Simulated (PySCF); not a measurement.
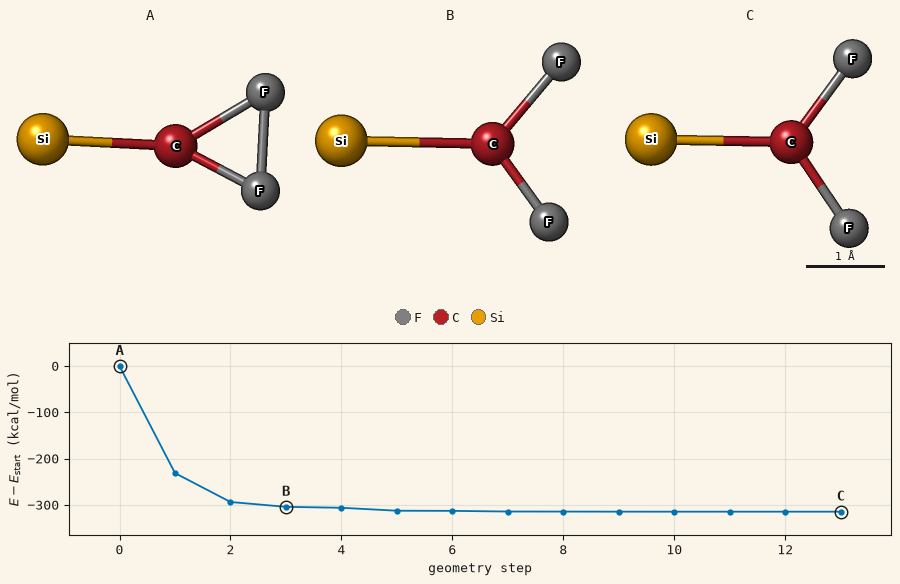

Frames of a relaxation of SiCF2, marked on the history of the run. Style: ball-and-stick. Shown face on.



The calculation used RKS PBE-D4/def2-SVP, density fitting in PySCF 2.14.0. 

What happens along the run?

The largest move after the best rigid fit is that of an F atom, 0.50 Å. By element the largest moves are F 0.50 Å, C 0.28 Å, Si 0.12 Å. Near-neighbour distances that change, for instance: F–F 1.274 → 2.194 Å, C–Si 1.728 → 1.798 Å, C–F 1.272 → 1.337 Å, C–F 1.350 → 1.337 Å. Bond angles that change, for instance: F–C–F 58.1° → 110.3°, F–C–Si 145.3° → 124.6°, Si–C–F 142.7° → 125.1°. Over 13 geometry steps the energy falls by 314.6 kcal/mol. From step 0 to 3: an F atom moves most (0.43 Å), energy −304.1 kcal/mol. From step 3 to 13: the Si atom moves most (0.13 Å), energy −10.4 kcal/mol.

| step | E − E(0), kcal/mol |
| --- | --- |
| 0 | 0.00 |
| 1 | -231.23 |
| 2 | -293.67 |
| 3 | -304.15 |
| 4 | -306.18 |
| 5 | -312.53 |
| 6 | -312.85 |
| 7 | -314.27 |
| 8 | -314.37 |
| 9 | -314.56 |
| 10 | -314.58 |
| 11 | -314.58 |
| 12 | -314.58 |
| 13 | -314.58 |

Cost: the PySCF run behind this (4 atoms in its input) took 51 s of wall time on 2 threads of Arm Neoverse V1. The host was shared, so the time is rough.
